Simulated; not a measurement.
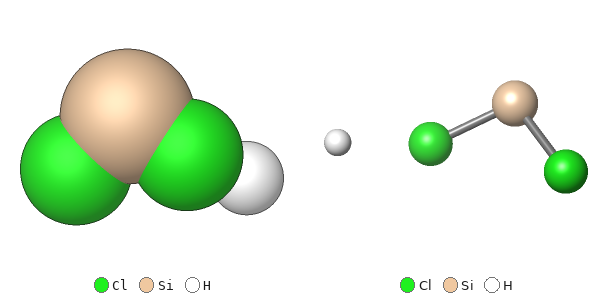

Simulated data, not a measurement (program: the program).

Two views of one molecule.

The species has charge −1 and is a spin singlet.

Which formula does it have?

Answer. Cl₂HSi⁻, 4 atoms: 2 chlorine, 1 hydrogen and 1 silicon. Judged by distances it falls into 2 fragments: SiCl2, H.

Give the symmetry (Schoenflies symbol).

Answer. C1.

The PBE0-D4/def2-TZVPD run behind this (4 atoms in its input) took 18 s of wall time on 2 threads of Arm Neoverse V1. The host was shared, so the time is rough. The program was a development build.
